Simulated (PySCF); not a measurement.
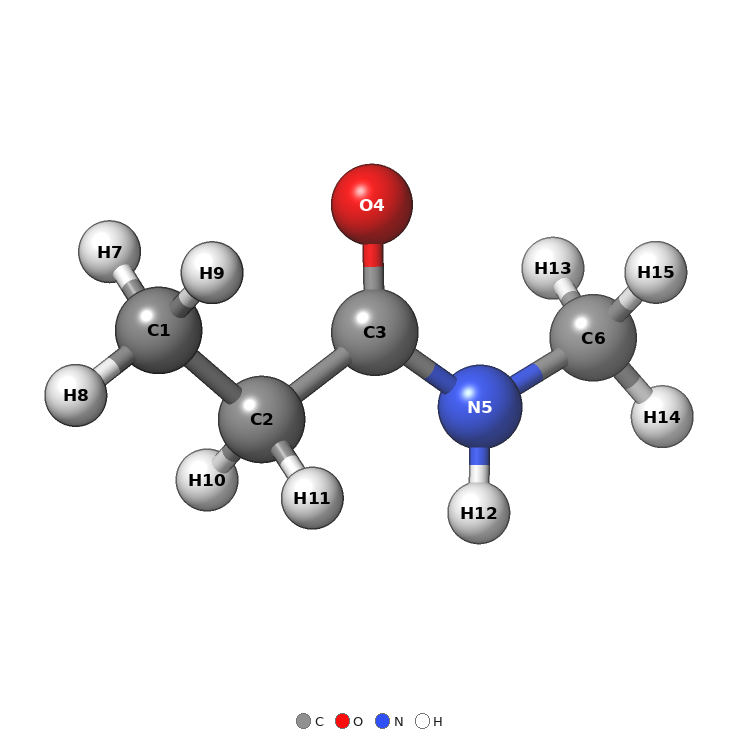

Computed geometry: PBE0-D3(BJ)/def2-SVP optimisation. No frequency run is at hand to confirm it as a minimum. Electric field gradients from the ground-state density, B3LYP/6-31G-J (PySCF 2.14.0), non-relativistic apart from any core potentials.

Give the largest field-gradient component, the quadrupole coupling constant and the asymmetry for 17O at O4 (Q = −25.6 mb), 14N at N5 (Q = 20.44 mb), 2H at H7 (Q = 2.86 mb), 2H at H8 (Q = 2.86 mb), 2H at H9 (Q = 2.86 mb), 2H at H10 (Q = 2.86 mb).

```json
{"atom": "O4", "V_zz (a.u.)": "−1.793", "e²qQ/h (MHz)": "10.79", "η": "0.08"}
{"atom": "N5", "V_zz (a.u.)": "−1.086", "e²qQ/h (MHz)": "−5.22", "η": "0.06"}
{"atom": "H7", "V_zz (a.u.)": "0.302", "e²qQ/h (MHz)": "0.203", "η": "0.05"}
{"atom": "H8", "V_zz (a.u.)": "0.304", "e²qQ/h (MHz)": "0.204", "η": "0.03"}
{"atom": "H9", "V_zz (a.u.)": "0.302", "e²qQ/h (MHz)": "0.203", "η": "0.04"}
{"atom": "H10", "V_zz (a.u.)": "0.293", "e²qQ/h (MHz)": "0.197", "η": "0.03"}
```

Cost: the B3LYP/6-31G-J indirect spin-spin coupling run behind this (15 atoms in its input) took 19 s (wall time) on one thread (processor not recorded).
